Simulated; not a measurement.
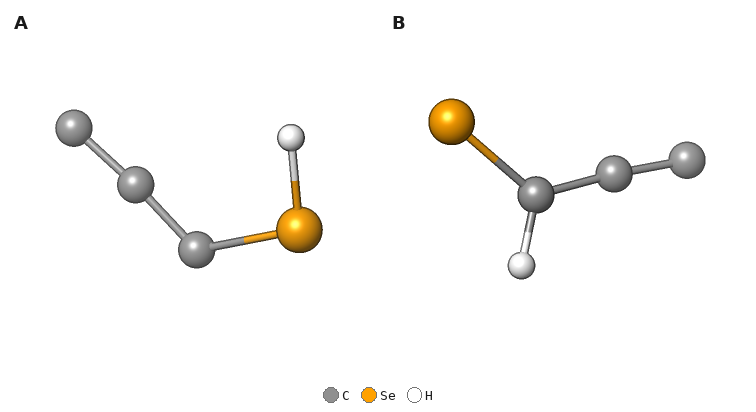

2 stationary structures of one formula. State: charge −1, singlet. Geometries: PBE0-D4/def2-TZVPD. Electronic energies: r2SCAN-D4/def2-TZVPPD, without zero-point energy. No frequency run is at hand to confirm each as a minimum.

> Which structure is the most stable?

B is lowest (Cs); A lies 1.871 eV above it (Cs).

Give E(B) − E(A) in eV at these levels too: B3LYP-D4/def2-TZVPPD; PBE0-D4/def2-TZVPPD; r2SCAN-D4/def2-TZVPPD; ωB97M-V/def2-TZVPPD; PBE0-D4/def2-TZVPD; RHF-CCSD(T) (frozen core)/def2-TZVPPD; PBE-D4/def2-TZVPPD.

```
                                level  E(B) − E(A) (eV)
                 B3LYP-D4/def2-TZVPPD            −1.873
                  PBE0-D4/def2-TZVPPD            −1.894
                r2SCAN-D4/def2-TZVPPD            −1.871
                  ωB97M-V/def2-TZVPPD            −1.843
                   PBE0-D4/def2-TZVPD            −1.893
RHF-CCSD(T) (frozen core)/def2-TZVPPD            −1.864
                   PBE-D4/def2-TZVPPD            −1.825
```

Timing: 14 timed runs behind this (inputs of 5 atoms) took 3.9 s to 2 min of wall time each (median 7.5 s), on 2 threads of Intel Xeon Platinum 8259CL. The hosts were shared, and the program was a development build.
